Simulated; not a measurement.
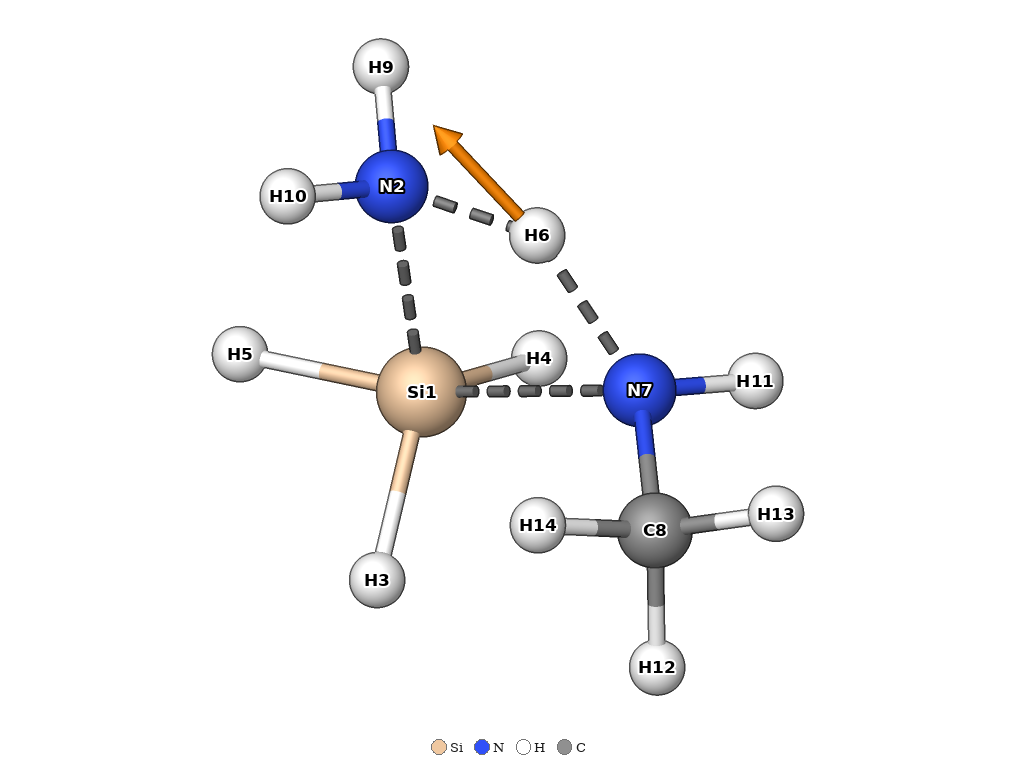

The arrows show one normal mode. Broken sticks mark bonds that form or break. Harmonic vibrations computed with RKS PBE0-D4/def2-TZVP at a stationary point of the same level. It is a saddle point of order 1.

Q: At what wavenumber does it lie?

A: 1088i cm⁻¹; it is mode 1 of 36 counted from the lowest. It is the reaction coordinate: Si1–N7 forms (1.99 Å), N2–H6 forms (1.19 Å), Si1–N2 breaks (1.93 Å), H6–N7 breaks (1.41 Å), or the reverse.

Cost: the PBE0-D4/def2-TZVP vibrational analysis behind this (14 atoms in its input) took 97 s (wall time) on 8 threads of Arm Neoverse V1. The host was shared with other jobs. The program was a development build.
